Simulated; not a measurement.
# Single-point calculation, with input and output: SnSe

System: SnSe (P6₃/mmc, 4 atoms in the cell).
Method: DFT, PBE, plane waves, PAW, no spin polarisation.

The structure was built on a prototype by a generator. The geometry comes from this level: r2SCAN. It belongs to a series of runs on one base structure; here: scf.occupations = gaussian 0.05. Figures and captions count atoms from 1; the log counts them from 0 in places.

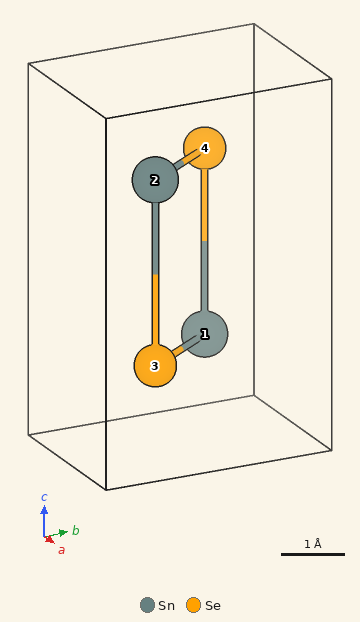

The input geometry (ball-and-stick view of the cell of the calculation, seen slightly off an axis; atoms are numbered from 1 in the order of the input). An atom can appear more than once, as a periodic image. Near neighbours in the periodic cell (some may lie outside the picture): Sn has 5 Se at 2.92 to 3.04 Å; Se has 5 Sn at 2.92 to 3.04 Å.

### Results in brief

| quantity | value |
| --- | --- |
| outcome | converged |
| space group (tolerance 0.01 Å) | P6₃/mmc (194) |
| electrons treated | 60 |
| free energy | −22987.8954 eV |
| Fermi energy | 7.131 eV |
| gap on the k-point mesh | 0.41 eV |
| pressure | 0.87 GPa |
| largest force (length of the vector) | under 0.001 eV/Å |
| hardware | 4 threads of Arm Neoverse N1, 112 GiB of memory available, shared host |
| wall time | 3.2 s (CPU time 12 s) |
| peak memory | 0.48 GiB |

### Remarks

Settings chosen away from the usual ones: scf.occupations = gaussian 0.05.

### Input
```yaml
crystal:
  lattice:
    - [5.0644551529, 0.0, 0.0]
    - [-2.5322275764, 4.3859468187, 0.0]
    - [0.0, 0.0, 6.0733872695]
  atoms:
    - { symbol: Sn, position: [0.3333333333, 0.6666666667, 0.25] }
    - { symbol: Sn, position: [0.6666666667, 0.3333333333, 0.75] }
    - { symbol: Se, position: [0.6666666667, 0.3333333333, 0.25] }
    - { symbol: Se, position: [0.3333333333, 0.6666666667, 0.75] }
kpoints:
  mp_grid: { grid: [6, 6, 4] }
hamiltonian:
  xc: pbe
scf:
  occupations: { method: gaussian, width: 0.05 }
  n_extra_bands: 5
output:
  forces: true
  stress: true
  eigenvalues: true
```

Launch command:
```bash
dft run input.yaml --threads 4 --pin off --max-ram 3686MiB --backend cpu --events-out ev --progress --plain --runs-dir out
```

### The program's output
```
scf.n_extra_bands = 5 over 30 filled bands (N_el = 60.0): the run solves 35 bands
Engine: dft, aarch64-unknown-linux-gnu
Pseudopotentials: kind: paw
Pseudopotential: Sn, paw, valence charge 14, recommended cutoff 420 eV (normal), Sn.paw
Pseudopotential: Se, paw, valence charge 16, recommended cutoff 420 eV (normal), Se.paw
Functional definition: PBE
  parameter kappa = 0.804
  parameter beta = 0.06672455060314922
  exchange = pbe_x(kappa = kappa, mu = beta*pi^2/3)
  correlation = pbe_c(beta = beta)
Crystal: 4 atoms, lattice volume = 134.905 Å³
Basis set: ecut = 420 eV, 2667 PW (Γ), exchange–correlation on 72×72×90 points (8 copies of the dense FFT grid, shifted against one another)
Bands: 35, of which v1, the nominal top of the filled ones, is band 30 counted from 1 (29 counted from 0)
Symmetry: 24 space group operations
Space group: P63/mmc (ITA 194), of the structure as read, at distance tolerance 5.1e-5 Å
k-points: 21 of 144
Non-local potential: Sn, projectors of the file, l = 0: 2, l = 1: 2, l = 2: 2, l = 3: 2
Non-local potential: Se, projectors of the file, l = 0: 2, l = 1: 2, l = 2: 3, l = 3: 1
PAW form: soft (Blöchl's): semilocal exchange-correlation on the pseudo side does not see the compensation charge
PAW one-centre angular grid: Sn, 590 points (default); XC on 64 Gauss nodes
PAW one-centre angular grid: Se, 590 points (default); XC on 64 Gauss nodes
Initial density: superposition of atomic densities (neutral atoms: chi_scale 0, normalization atom), corrected by the library's trained network
Initial wavefunctions: pseudopotential atomic-orbital guess
Functional: x = pbe(κ = 0.804, μ = 0.2195149727645171), c = pbe(β = 0.06672455060314922)
SCF iter   1: F=—  HF=-22987.896615 eV  |F-HF|=—  |Δ(HF+E_count)|=         —  Δρ=1.84e-3  dr2=9.39e-3  ethr=1.77e-3  ⟨swp⟩=7.1  Hψ=3018  notcnv=0
preconditioner: auto → Resta (q_TF=auto, 2.384 Å⁻¹)  ε∞=2.6  [insulator: Δε(μ)=0.437 eV  Ē_g=16.066 eV  σ=0.050 eV  W_gap=1.00  n_scr=22 (ndim 8)  ℏωp=20.2 eV  f_vac=0.163  D(μ)=0.00/eV (n_scr^D=0)  ε∞_Penn≈2.6]
SCF iter   2: F=—  HF=-22987.894510 eV  |F-HF|=—  |Δ(HF+E_count)|=   2.11e-3  Δρ=8.95e-4  dr2=1.68e-3  ethr=1.56e-5  ⟨swp⟩=3.0  Hψ=1550  notcnv=0  defer=1
SCF iter   3: F=—  HF=-22987.895083 eV  |F-HF|=—  |Δ(HF+E_count)|=   5.73e-4  Δρ=3.51e-4  dr2=3.88e-4  ethr=2.79e-6  ⟨swp⟩=2.0  Hψ=1323  notcnv=0  defer=1
SCF iter   4: F=—  HF=-22987.895308 eV  |F-HF|=—  |Δ(HF+E_count)|=   2.26e-4  Δρ=1.29e-4  dr2=5.78e-5  ethr=6.46e-7  ⟨swp⟩=2.0  Hψ=895  notcnv=0  defer=1
SCF iter   5: F=—  HF=-22987.895371 eV  |F-HF|=—  |Δ(HF+E_count)|=   6.29e-5  Δρ=3.98e-5  dr2=3.23e-6  ethr=9.63e-8  ⟨swp⟩=2.4  Hψ=1005  notcnv=0  defer=1
SCF iter   6: F=—  HF=-22987.895379 eV  |F-HF|=—  |Δ(HF+E_count)|=   7.83e-6  Δρ=1.94e-5  dr2=6.67e-7  ethr=5.38e-9  ⟨swp⟩=2.2  Hψ=1307  notcnv=0  defer=1
SCF iter   7: F=-22987.895382 eV  HF=-22987.895382 eV  |F-HF|=2.21e-7  |Δ(HF+E_count)|=   2.55e-6  Δρ=3.36e-6  dr2=1.75e-8  ethr=1.67e-10  ⟨swp⟩=7.2  Hψ=3627  notcnv=0
SCF 1 converged in 7 iterations: F = -22987.895382 eV  dr2 = 1.75e-8
  greatest PAW one-centre occupation: 1.000 electrons in one spin orbital (limit 2), on the Se atom at site 3 (counted from 0), in its partial waves of l = 2
```

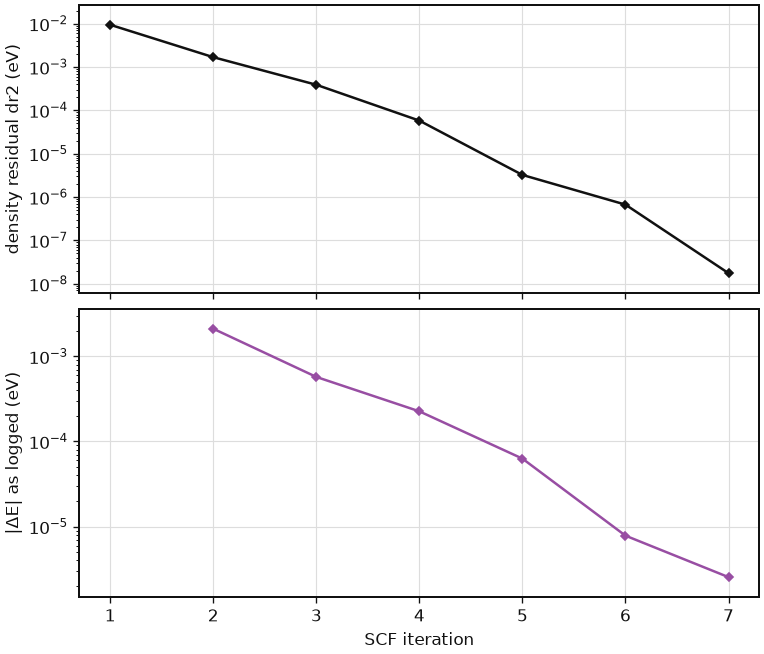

Convergence of the self-consistent field: density residual dr2 and size of the energy change against the SCF iteration. The residual falls at every step.

```
SCF converged after 7 iterations
Free energy (F): -22987.895382 eV
Harris-Foulkes:  -22987.895382 eV  (|F-HF|=2.21e-7)
Internal energy: -22987.895382 eV  (E = F + TS)
E sigma→0 (E₀):  -22987.895382 eV
Fermi energy:    7.130529 eV
--- Per-component energies (eV) ---
  E_band       = -1097.354685
  E_kinetic    = 605.821708
  E_local      = -7922.042604  (includes V_loc(G=0)·N_el)
  E_nonlocal   = -1257.426910
  E_hartree    = 4062.233472
  E_xc         = -974.727287
  E_vxc        = -388.799828  (∫ρ·V_xc dr)
  E_paw        = -12086.958392  (= ΣΔE_a)
  E_vpaw       = -259.370135  (= ΣTr[D̂ρ^β])
  E_aug_tail   = -0.001187  (compensation charges beyond the density's cutoff)
  E_ewald      = -5414.794182
  E_smearing   = -0.000000  (= −TS)
  E_closure    = -0.000000  (closes the sum)
  Σ components = -22987.895382   (vs F -22987.895382, Δ=0.00e0)
--- Forces (eV/Å), atoms counted from 1 ---
  atom   1  Sn     0.00000000    -0.00000000     0.00000000
  atom   2  Sn    -0.00000000     0.00000000     0.00000000
  atom   3  Se    -0.00000000     0.00000000     0.00000000
  atom   4  Se     0.00000000     0.00000000     0.00000000
  max |Σ_I F_I| component: 7.40e-17 eV/Å
--- Stress (GPa, compression-positive) ---
        0.815695       0.000000       0.000000
        0.000000       0.815695       0.000000
        0.000000       0.000000       0.990659
  P = ⅓ Tr σ = 0.8740 GPa (8.740 kbar)
--- Band table (eV; the first three rows and the last of 21) ---
  k-point 0: bands = ["-40.9613", "-40.9613", "-40.9613", "-40.9613", "-40.9529", "-40.9529", "-40.9528", "-40.9528", "-40.9519", "-40.9519", "-15.0489", "-15.0350", "-15.0350", "-15.0345", "-15.0345", "-15.0324", "-15.0324", "-15.0257", "-15.0178", "-15.0178", "-6.9094", "-5.8624", "0.6974", "1.5149", "1.5798", "3.0543", "3.0543", "4.3499", "4.3499", "4.4524", "7.7868", "7.7868", "9.3415", "9.3415", "10.9736"]
  k-point 1: bands = ["-40.9613", "-40.9613", "-40.9613", "-40.9613", "-40.9529", "-40.9529", "-40.9528", "-40.9528", "-40.9519", "-40.9519", "-15.0445", "-15.0374", "-15.0374", "-15.0362", "-15.0362", "-15.0281", "-15.0275", "-15.0275", "-15.0188", "-15.0188", "-6.7788", "-6.0410", "0.2153", "0.9330", "2.9357", "3.2234", "3.2234", "4.1433", "4.1433", "5.4159", "7.8331", "7.8331", "8.9096", "8.9096", "9.0322"]
  k-point 2: bands = ["-40.9613", "-40.9613", "-40.9613", "-40.9613", "-40.9529", "-40.9529", "-40.9529", "-40.9529", "-40.9519", "-40.9519", "-15.0379", "-15.0379", "-15.0379", "-15.0379", "-15.0353", "-15.0353", "-15.0221", "-15.0221", "-15.0221", "-15.0221", "-6.4340", "-6.4340", "0.2692", "0.2692", "3.6622", "3.6622", "3.6622", "3.6622", "5.1606", "5.1606", "8.2107", "8.2107", "8.2107", "8.2107", "8.6266"]
  k-point 20: bands = ["-40.9613", "-40.9613", "-40.9613", "-40.9613", "-40.9529", "-40.9529", "-40.9529", "-40.9529", "-40.9519", "-40.9519", "-15.0373", "-15.0373", "-15.0339", "-15.0339", "-15.0329", "-15.0329", "-15.0245", "-15.0245", "-15.0234", "-15.0234", "-6.1436", "-6.1436", "-1.1023", "-1.1023", "2.6022", "2.6022", "4.8732", "4.8732", "6.9250", "6.9250", "7.3361", "7.3361", "8.4324", "8.4324", "10.4826"]
```

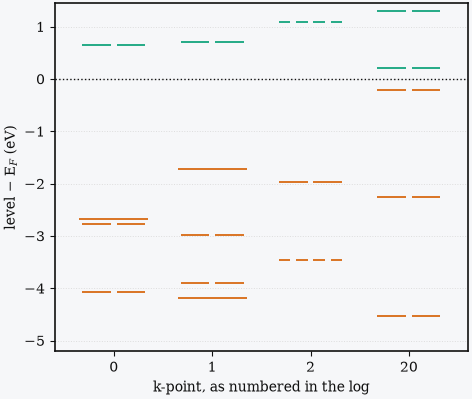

Kohn–Sham levels near the Fermi level (dotted) at the few k-points that the log prints; levels within 0.02 eV of each other stand side by side. Among these points the highest filled and lowest empty levels are 0.41 eV apart, which is the gap on the mesh.
